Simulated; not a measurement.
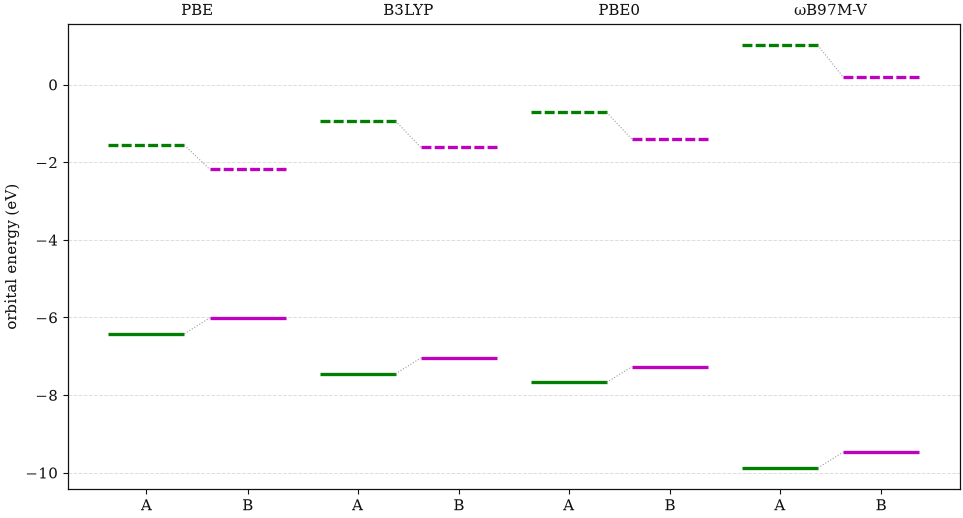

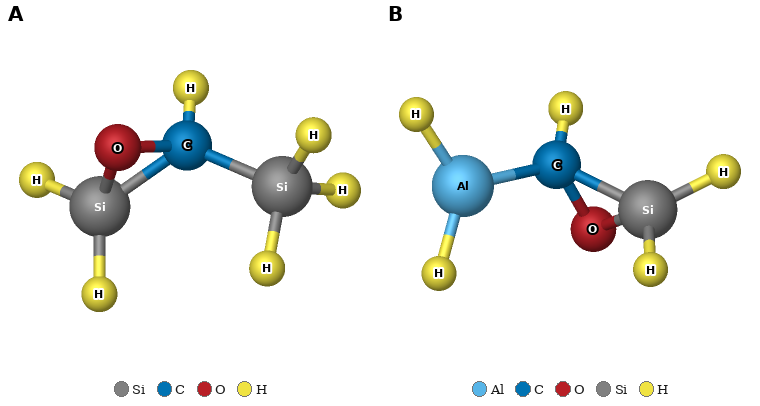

One change: A, CH₆OSi₂ (SMILES [SiH3][C@@H]1O[SiH2]1), becomes B, CH₅AlOSi (SMILES [AlH2][C@@H]1O[SiH2]1). SiH₃ on C is replaced by AlH₂. HOMO (solid) and LUMO (dashed) computed in def2-TZVPP at PBE0-D4/def2-TZVP geometries, both minima by their frequencies, gas phase. Empty levels above zero depend strongly on the basis.

What does the change do to HOMO and LUMO?

Answer. PBE: the HOMO rises by 0.41 eV, the LUMO falls by 0.62 eV, and the separation goes from 4.86 to 3.83 eV. B3LYP: the HOMO rises by 0.41 eV, the LUMO falls by 0.68 eV, and the separation goes from 6.51 to 5.42 eV. PBE0: the HOMO rises by 0.41 eV, the LUMO falls by 0.69 eV, and the separation goes from 6.96 to 5.86 eV. ωB97M-V: the HOMO rises by 0.41 eV, the LUMO falls by 0.82 eV, and the separation goes from 10.89 to 9.66 eV.

Do the functionals agree on the effect?

Answer. They agree on the direction for both levels; the HOMO shift lies between 0.41 and 0.41 eV and the LUMO shift between −0.82 and −0.62 eV, while the separations themselves differ by up to 6.0 eV between functionals.
